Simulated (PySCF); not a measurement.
C₅H₁₃PSi

The calculation's input:

```
{"job": {"kind": "nmr", "xc": "PBE0", "basis": "pcSseg-1"}, "charge": 0, "multiplicity": 1}
C     -2.039798    -0.393392    -0.726296
C     -0.550066    -0.581343    -0.497274
C     -0.160976    -1.071987     0.903975
P      1.352983     0.030719     0.955162
C      2.542221    -1.056788     0.030467
C      0.330229     0.684203    -0.486047
Si    -0.482039     2.327531     0.018826
H     -2.464799     0.269550     0.023834
H     -2.223729     0.033946    -1.709798
H     -2.551052    -1.353172    -0.666709
H     -0.179713    -1.281369    -1.253848
H     -0.879774    -0.750629     1.659198
H      0.014432    -2.141859     1.014325
H      2.964619    -1.779589     0.727653
H      3.351519    -0.434377    -0.349292
H      2.069589    -1.582538    -0.796149
H      0.909970     0.826824    -1.401397
H     -1.166024     2.195302     1.306948
H     -1.434993     2.755627    -1.009097
H      0.592251     3.314020     0.143999
```

Launched as:

```sh
OMP_NUM_THREADS=1 python probes_run.py task.json out
```

Geometry: GFN2-xTB.

Theory: PBE0/pcSseg-1, SCF density, gas phase, non-relativistic in PySCF.

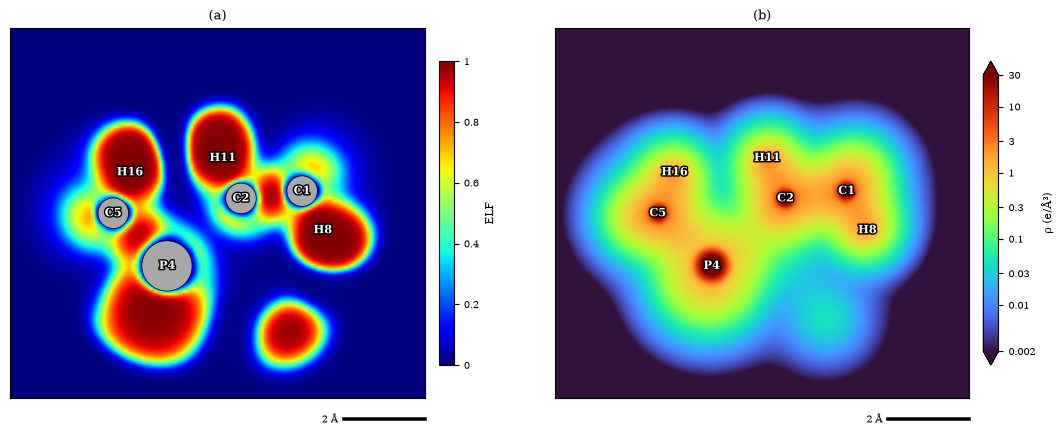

Figure 1. (a) electron localisation function; (b) electron density on the plane of atoms C2, C1 and H8. Grey discs cover the atomic cores in the ELF map.

### Read the bonding off the picture.

The plane passes through C, P and H nuclei.
C–C (1.52 Å): the density is about 1.7 e/Å³ at the midpoint; the ELF peaks at about 0.95 between the atoms: localised, covalent bonding.
C–P (1.86 Å): the density is about 1.1 e/Å³ at the midpoint; the ELF peaks at about 0.95 between the atoms (localised, covalent bonding).
C–H (1.09 Å): the density is about 2 e/Å³ at the midpoint; the ELF climbs to about 1 towards the hydrogen, as it does in any bond to H; an ordinary covalent bond to hydrogen.
The ELF also peaks beside P4, away from the bonds: lone-pair regions.

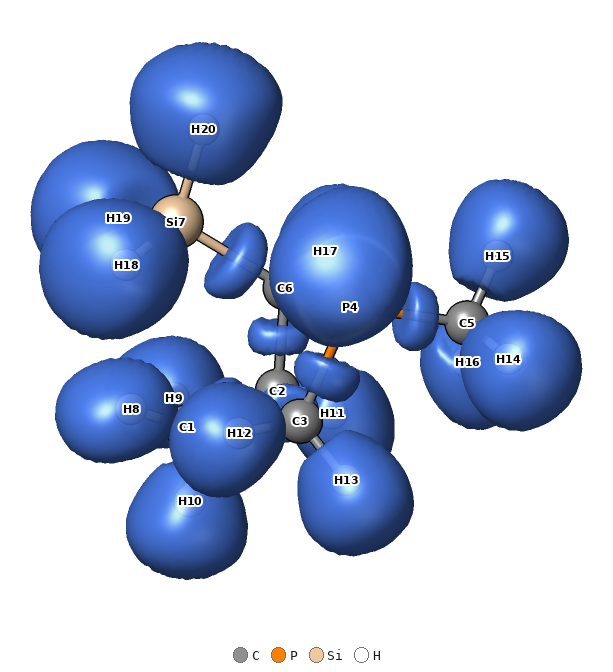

Figure 2. Isosurface of the ELF at 0.8 (blue), seen at a tilt. Core shells and regions of very low density are left out.

### Identify the bonds, lone pairs and shells in this picture.

At this value the surface marks out three regions between bonded C–C atoms (shared pairs), three regions between bonded C–P atoms (shared pairs), one region between bonded C–Si atoms (shared pairs), 13 regions around hydrogen nuclei and one lobe on P, pointing away from the bonds (lone pairs).

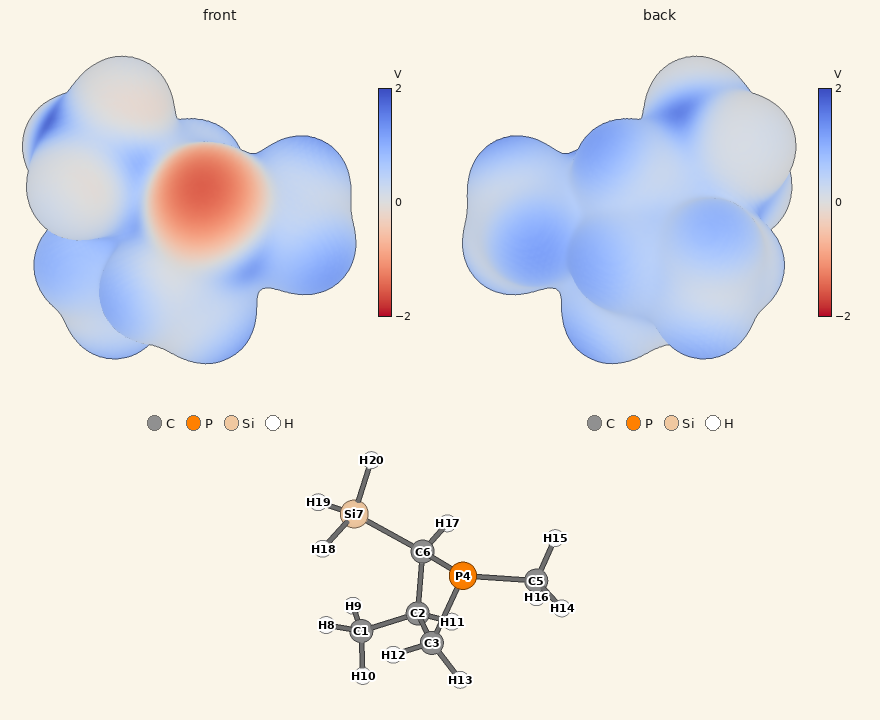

Figure 3. The electrostatic potential painted on the density surface at 0.004 e/bohr³, seen from the front and from behind; red is negative and blue positive. The bare structure is drawn below in the same view.

### Where is the surface potential most negative and most positive?

The most negative region (about −1.5 V) lies over P4, the most positive (about +1.4 V) over Si7.

### How polar is the molecule by this calculation?

Its dipole moment is 1.90 D.

Run time: the PBE0/pcSseg-1 NMR shielding run behind this (20 atoms in its input) needed 42 s on one thread of Arm Neoverse V1, with a peak memory of 0.92 GiB. The host was shared with other jobs, which can slow a run.
